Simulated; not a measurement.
## Phonon calculation, with input and output: C₂H₁₀OSi₂

System: C₂H₁₀OSi₂.
Method: RKS LDA/STO-3G.

It belongs to a series of runs on one base structure; here: vibrations at the highest image of the band. Figures and captions count atoms from 1; the log counts them from 0 in places.

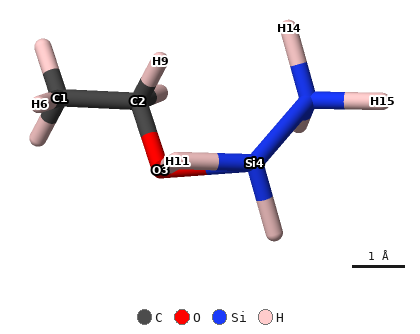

The structure (stick view, seen at a tilt; atoms are numbered from 1 in the order of the input). Bond lengths as drawn: C–C 1.54 Å, C–H 1.10 to 1.12 Å, C–O 1.48 Å, H–O 1.25 Å, H–Si 1.45 to 1.63 Å, O–Si 1.93 Å and Si–Si 2.27 Å.

The input:
```yaml
crystal:
  periodic: [false, false, false]
  atoms:
    - { symbol: C, position_ang: [-2.171813, -0.736367, -0.944269] }
    - { symbol: C, position_ang: [-0.86573, -0.3317, -0.238504] }
    - { symbol: O, position_ang: [0.188304, -0.076989, -1.23895] }
    - { symbol: Si, position_ang: [1.902679, -0.197206, -0.357383] }
    - { symbol: Si, position_ang: [1.65588, 0.955131, 1.577062] }
    - { symbol: H, position_ang: [-2.033143, -1.67347, -1.506499] }
    - { symbol: H, position_ang: [-2.966692, -0.888411, -0.196247] }
    - { symbol: H, position_ang: [-2.491041, 0.051833, -1.644143] }
    - { symbol: H, position_ang: [-0.543753, -1.130044, 0.471437] }
    - { symbol: H, position_ang: [-1.012166, 0.600393, 0.354414] }
    - { symbol: H, position_ang: [0.881585, -1.122538, -1.225376] }
    - { symbol: H, position_ang: [2.563417, 0.818063, -1.193259] }
    - { symbol: H, position_ang: [1.111445, 2.294028, 1.42014] }
    - { symbol: H, position_ang: [0.80731, 0.277597, 2.539395] }
    - { symbol: H, position_ang: [2.951718, 1.108981, 2.211384] }
basis:
  gaussian: { orbitals: STO-3G }
hamiltonian:
  xc: lda
phonons: {}
```

Run on 1 thread of Arm Neoverse V2, 24 GiB of memory available, shared host.

Launch command:
```bash
dft run input.yaml --threads 1 --pin off --max-ram 2048MiB --backend cpu --events-out ev --progress --plain --runs-dir out
```

The program's output:
```
Engine: dft, aarch64-unknown-linux-gnu
Functional definition: SPW92
  exchange = slater_x
  correlation = pw_c
608 factors; integrals over basis functions are off by at most 1.6e-5 eV
mean field evaluation 1: about -19697.5877 eV, gradient 1.8e1 eV
mean field evaluation 2: about -19697.3246 eV, gradient 2.1e1 eV
mean field evaluation 4: about -19698.6431 eV, gradient 2.4e0 eV
mean field evaluation 8: about -19698.5373 eV, gradient 8.3e-2 eV
mean field -19698.53735397 eV, -723.9078956101 hartree, gradient 3.6e-5 eV, S^2 0.000000; 0 other end points of the search recorded, 0 dependent functions left out
the calculation of the forces begins
reference -19698.53737953 eV, -723.9078965497 hartree; 29, 29 occupied and 14, 14 virtual orbitals, 608 factors
these checks for a lower state are left out or cut short: stability, starts, cluster_reference, orbital_swaps, neighbouring_geometries, increment
608 factors; integrals over basis functions are off by at most 1.7e-5 eV
mean field evaluation 16: about -19698.6638 eV, gradient 2.1e-1 eV
mean field -19698.53716463 eV, -723.9078886521 hartree, gradient 2.3e-6 eV, S^2 0.000000; 0 other end points of the search recorded, 0 dependent functions left out
[... from here on the field's lines of each further geometry are left out, up to the last ...]
the calculation of the forces begins
reference -19698.53735587 eV, -723.9078956802 hartree; 29, 29 occupied and 14, 14 virtual orbitals, 608 factors
these checks for a lower state are left out or cut short: stability, starts, cluster_reference, orbital_swaps, neighbouring_geometries, increment
608 factors; integrals over basis functions are off by at most 1.6e-5 eV
mean field evaluation 544: about -19698.5373 eV, gradient 1.6e-6 eV
mean field -19698.53733643 eV, -723.9078949658 hartree, gradient 1.6e-6 eV, S^2 0.000000; 0 other end points of the search recorded, 0 dependent functions left out
the calculation of the forces begins
reference -19698.53736200 eV, -723.9078959054 hartree; 29, 29 occupied and 14, 14 virtual orbitals, 608 factors
WARN: phonons: modes at or below zero, which the zero-point energy, F, S and C_V leave out: 1, the lowest at -695.75 cm⁻¹. A minimum has none, and a first-order saddle one
Total energy: -19698.53737953 eV, -723.9078965497 hartree
Atom 0 at    -2.171813    -0.736367    -0.944269 Å, force    -0.002841    -0.000230    -0.001342 eV/Å
Atom 1 at    -0.865730    -0.331700    -0.238504 Å, force     0.001904    -0.000887     0.019271 eV/Å
Atom 2 at     0.188304    -0.076989    -1.238950 Å, force     0.000904     0.009600    -0.020873 eV/Å
Atom 3 at     1.902679    -0.197206    -0.357383 Å, force     0.004092    -0.006165     0.012248 eV/Å
Atom 4 at     1.655880     0.955131     1.577062 Å, force    -0.001237     0.003755    -0.006409 eV/Å
Atom 5 at    -2.033143    -1.673470    -1.506499 Å, force    -0.001740     0.000142    -0.000491 eV/Å
Atom 6 at    -2.966692    -0.888411    -0.196247 Å, force    -0.002194     0.001312    -0.001560 eV/Å
Atom 7 at    -2.491041     0.051833    -1.644143 Å, force     0.000748     0.001437    -0.000299 eV/Å
Atom 8 at    -0.543753    -1.130044     0.471437 Å, force     0.001622     0.000313    -0.004203 eV/Å
Atom 9 at    -1.012166     0.600393     0.354414 Å, force    -0.001790    -0.003617     0.001191 eV/Å
Atom 10 at     0.881585    -1.122538    -1.225376 Å, force     0.001204    -0.005241     0.001575 eV/Å
Atom 11 at     2.563417     0.818063    -1.193259 Å, force    -0.001589     0.001111     0.001422 eV/Å
Atom 12 at     1.111445     2.294028     1.420140 Å, force    -0.002306    -0.001662     0.000681 eV/Å
Atom 13 at     0.807310     0.277597     2.539395 Å, force     0.002187    -0.002402     0.000008 eV/Å
Atom 14 at     2.951718     1.108981     2.211384 Å, force     0.001037     0.002533    -0.001220 eV/Å
Dipole moment:    -0.333304    -0.199727    -0.009539 e Å
Vibrations: -695.75 78.44 111.04 116.62 151.07 220.57 240.57 374.79 502.60 529.03 588.98 642.34 833.76 853.27 933.97 968.27 1016.15 1102.15 1110.38 1122.95 1135.38 1181.77 1294.52 1345.53 1444.29 1517.85 1602.52 1626.63 1640.82 2143.65 2523.56 2590.82 2644.48 2657.25 3221.55 3290.91 3325.91 3459.05 3465.03 cm⁻¹, zero-point energy 3.323303 eV
```

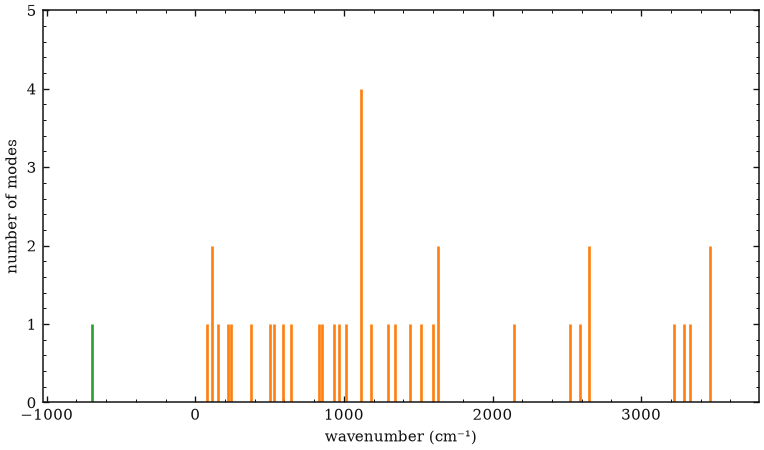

Harmonic vibrational wavenumbers from the force constants; neighbouring modes closer than 19 cm⁻¹ are counted in one stick, and imaginary ones are drawn at negative wavenumbers. 39 modes from 696i to 3465 cm⁻¹, 1 imaginary beyond 8i (696i cm⁻¹): a first-order saddle point, if the geometry is stationary.

Summary:

| quantity | value |
| --- | --- |
| outcome | converged |
| total energy | −19698.5374 eV |
| mean-field energy | −19698.5374 eV |
| largest force (length of the vector) | 0.023 eV/Å |
| wall time | 2.3 min |
| peak memory | 0.1 GiB |
